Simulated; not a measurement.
## Single-point calculation, with input and output: SnHBrOF2

System: SnHBrOF2, multiplicity 3, SMILES [OH][Sn]([F])([F])[Br].
Method: CCSD/def2-SVP, UHF, core potentials def2-SVP.

The run did not end well. The geometry is that of the parent species in another charge or spin state. The geometry comes from this level: PBE0-D4/def2-TZVP.

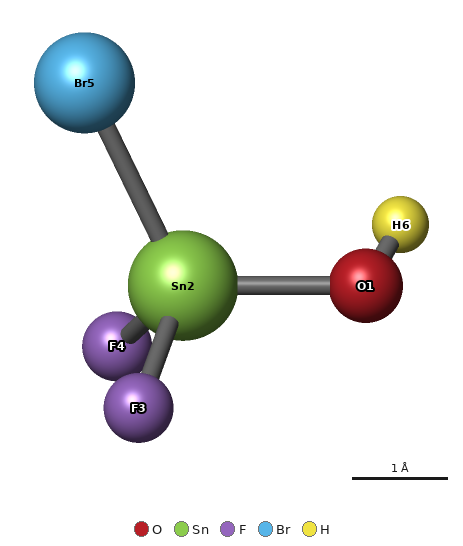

*The structure (ball-and-stick view, seen at a tilt; atoms are numbered from 1 in the order of the input). Sticks mark near contacts.*

## The input
```yaml
basis:
  gaussian:
    orbitals: def2-SVP
crystal:
  periodic: [false, false, false]
  atoms:
    - symbol: O
      position_ang: [-0.508100, 0.063600, 1.499700]
    - symbol: Sn
      position_ang: [-0.078900, -0.013200, -0.374900]
    - symbol: F
      position_ang: [-1.653500, 0.495100, -1.280000]
    - symbol: F
      position_ang: [0.253500, -1.809000, -0.879000]
    - symbol: Br
      position_ang: [1.795600, 1.350200, -1.085700]
    - symbol: H
      position_ang: [0.233500, -0.150700, 2.073700]
scf:
  omitted_lower_state_checks: [cluster_reference, increment]
accuracy: high
correlation:
  method: ccsd
  frozen_orbitals: {Br: 9, F: 1, H: 0, O: 1, Sn: 4}
magnetization:
  spin_polarized: true
  initial_magnetization: 2
```

Launch command:
```bash
dft run job.yaml --threads 1 --pin off --max-ram 2610MiB --events-out events.jsonl --progress --plain --runs-dir runs
```

## Log
```
Functional definition: HF
  name "HF"
  exchange = exact_x
  correlation = 0
these checks for a lower state are left out or cut short: cluster_reference, increment
2159 factors; integrals over basis functions are off by at most 1.1e-8 eV
mean field evaluation 1: about -83245.0047 eV, gradient 3.9e1 eV
mean field evaluation 2: about -83245.1741 eV, gradient 3.9e1 eV
mean field evaluation 4: about -83251.7469 eV, gradient 3.2e0 eV
mean field evaluation 8: about -83251.9482 eV, gradient 8.2e-1 eV
mean field evaluation 16: about -83251.9726 eV, gradient 1.4e-1 eV
mean field evaluation 32: about -83243.3457 eV, gradient 2.8e1 eV
mean field evaluation 64: about -83249.0320 eV, gradient 6.6e0 eV
mean field evaluation 96: about -83252.1886 eV, gradient 1.1e-1 eV
mean field evaluation 128: about -83251.9724 eV, gradient 2.4e-2 eV
mean field evaluation 160: about -83251.9688 eV, gradient 7.2e-1 eV
mean field evaluation 192: about -83245.0053 eV, gradient 3.9e1 eV
mean field evaluation 224: about -83251.9727 eV, gradient 1.8e-8 eV
mean field -83252.18886637 eV, -3059.4615104786 hartree, gradient 2.1e-8 eV, S^2 2.016927; 17 other end points of the search recorded, 0 dependent functions left out
16 core orbitals not correlated: weight in the atoms' cores, before any rotation towards them, 1.000 or more for the frozen orbitals, at most 0.000 for the correlated occupied ones
reference -83252.18886637 eV, -3059.4615104786 hartree; 27, 25 occupied and 62, 64 virtual orbitals, 2159 factors
second order -23.32940048 eV of doubles, -0.00000000 eV of singles
cycle   1  -23.20099314 eV  change    1.3e-1 eV  update   1.2e-1
cycle   2  -23.68299628 eV  change   -4.8e-1 eV  update   4.0e-2
cycle   3  -23.83577513 eV  change   -1.5e-1 eV  update   2.9e-2
cycle   4  -23.84122406 eV  change   -5.4e-3 eV  update   1.6e-2
cycle   5  -23.83761236 eV  change    3.6e-3 eV  update   1.3e-2
cycle   6  -23.85006042 eV  change   -1.2e-2 eV  update   9.9e-3
cycle   7  -23.86256334 eV  change   -1.3e-2 eV  update   7.8e-3
cycle   8  -23.86717066 eV  change   -4.6e-3 eV  update   6.2e-3
cycle   9  -23.87096426 eV  change   -3.8e-3 eV  update   5.1e-3
cycle  10  -23.87354972 eV  change   -2.6e-3 eV  update   4.4e-3
cycle  11  -23.87394708 eV  change   -4.0e-4 eV  update   3.7e-3
cycle  12  -23.88032103 eV  change   -6.4e-3 eV  update   3.0e-3
cycle  13  -23.88318561 eV  change   -2.9e-3 eV  update   2.4e-3
cycle  14  -23.88385616 eV  change   -6.7e-4 eV  update   1.9e-3
cycle  15  -23.88536493 eV  change   -1.5e-3 eV  update   1.6e-3
cycle  16  -23.88561322 eV  change   -2.5e-4 eV  update   1.4e-3
cycle  17  -23.88599564 eV  change   -3.8e-4 eV  update   1.1e-3
cycle  18  -23.88655239 eV  change   -5.6e-4 eV  update   9.0e-4
cycle  19  -23.88714166 eV  change   -5.9e-4 eV  update   7.3e-4
cycle  20  -23.88755162 eV  change   -4.1e-4 eV  update   4.7e-4
cycle  21  -23.88764929 eV  change   -9.8e-5 eV  update   3.2e-4
cycle  22  -23.88759200 eV  change    5.7e-5 eV  update   1.9e-4
cycle  23  -23.88756504 eV  change    2.7e-5 eV  update   1.5e-4
cycle  24  -23.88756730 eV  change   -2.3e-6 eV  update   1.2e-4
cycle  25  -23.88761886 eV  change   -5.2e-5 eV  update   9.5e-5
cycle  26  -23.88769002 eV  change   -7.1e-5 eV  update   7.9e-5
cycle  27  -23.88776855 eV  change   -7.9e-5 eV  update   6.4e-5
cycle  28  -23.88778143 eV  change   -1.3e-5 eV  update   4.8e-5
cycle  29  -23.88779591 eV  change   -1.4e-5 eV  update   3.5e-5
cycle  30  -23.88778374 eV  change    1.2e-5 eV  update   2.3e-5
cycle  31  -23.88778720 eV  change   -3.5e-6 eV  update   2.0e-5
cycle  32  -23.88779511 eV  change   -7.9e-6 eV  update   1.8e-5
cycle  33  -23.88781329 eV  change   -1.8e-5 eV  update   1.5e-5
cycle  34  -23.88782479 eV  change   -1.2e-5 eV  update   1.1e-5
cycle  35  -23.88782346 eV  change    1.3e-6 eV  update   9.5e-6
cycle  36  -23.88782794 eV  change   -4.5e-6 eV  update   8.2e-6
cycle  37  -23.88783363 eV  change   -5.7e-6 eV  update   7.5e-6
cycle  38  -23.88783984 eV  change   -6.2e-6 eV  update   5.3e-6
cycle  39  -23.88784646 eV  change   -6.6e-6 eV  update   4.3e-6
cycle  40  -23.88784967 eV  change   -3.2e-6 eV  update   3.2e-6
```

## Outcome

```json
{"quantity": "outcome", "value": "stopped at the time limit"}
{"quantity": "hardware", "value": "1 thread of Arm Neoverse V2, 24 GiB of memory available, shared host"}
{"quantity": "wall time", "value": "8.3 min"}
{"quantity": "peak memory", "value": "1.8 GiB"}
```

## Diagnosis

The run was cut off by its time limit, so the output is incomplete.
